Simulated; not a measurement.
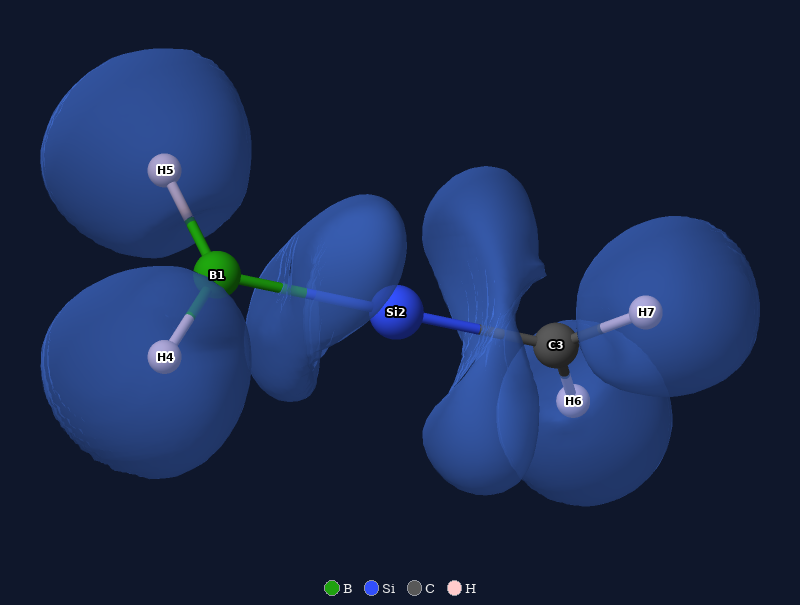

The picture shows: CH4BSi (doublet). Isosurface of the ELF at 0.8 (blue), seen at a tilt. Only the valence region is drawn (cores and ρ < 0.01 e/Å³ removed).

All numbers below come from an electronic-structure code, UKS PBE0-D4/cc-pVDZ.

```xyz
7

B    -1.4640    0.4941   -0.9751
Si    0.0696   -0.0247    0.0467
C     1.4350   -0.4842    0.9557
H    -2.3801   -0.2832   -1.0448
H    -1.4452    1.5753   -1.5034
H     2.2722   -1.0186    0.4979
H     1.5125   -0.2586    2.0229
```

Question: What do the ELF domains correspond to?

Answer: The ELF exceeds this value in one region between bonded B–Si atoms (shared pairs), one region between bonded C–Si atoms (shared pairs) and four regions around hydrogen nuclei.

Values along some short contacts:
C–Si (1.70 Å): the ELF peaks at about 0.90 between the atoms, as expected for localised, covalent bonding. Si–B (1.91 Å): the ELF peaks at about 0.95 between the atoms, as expected for localised, covalent bonding.

The PBE0-D4/cc-pVDZ relaxation behind this (7 atoms in its input) took 13 s of wall time on 2 threads of Arm Neoverse V1, with a peak memory of 0.15 GiB. The host was shared with other jobs. The program was a development build.
